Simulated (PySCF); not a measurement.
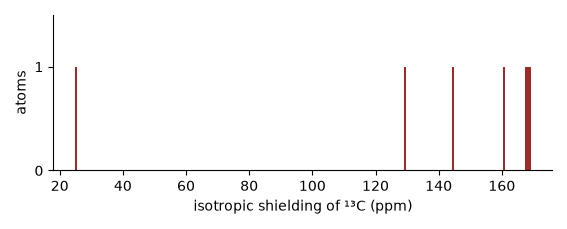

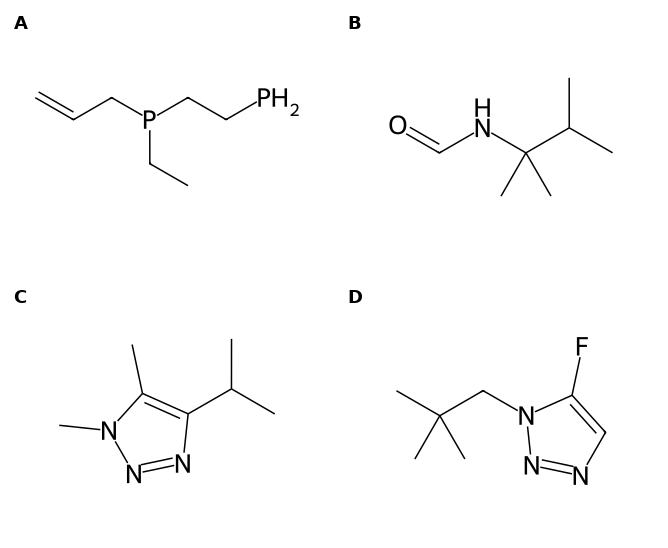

The sticks are computed shieldings of one of the molecules, for one fixed geometry (GFN2-xTB) with near-equal lines merged to their mean. Low shielding means a high chemical shift. Method: GIAO PBE0/pcSseg-1 NMR shielding, non-relativistic, gas phase (PySCF 2.14.0).

Question: Which molecule gives this pattern?

Answer: B, `CC(C)C(C)(C)NC=O`. Its 7 C atoms give lines at 25.1, 129.5, 144.6, 160.7, 167.7, 168.3, 168.8 ppm.

The geometry is semi-empirical. Around P such bond lengths and angles can be off by a tenth of an ångström or more and by several degrees, and values that hang on the shape move with them.

Cost: 4 timed runs behind this (PBE0/pcSseg-1 NMR shielding; inputs of 23 to 25 atoms) needed 53 to 75 s of wall time each, on one thread (processor not recorded).
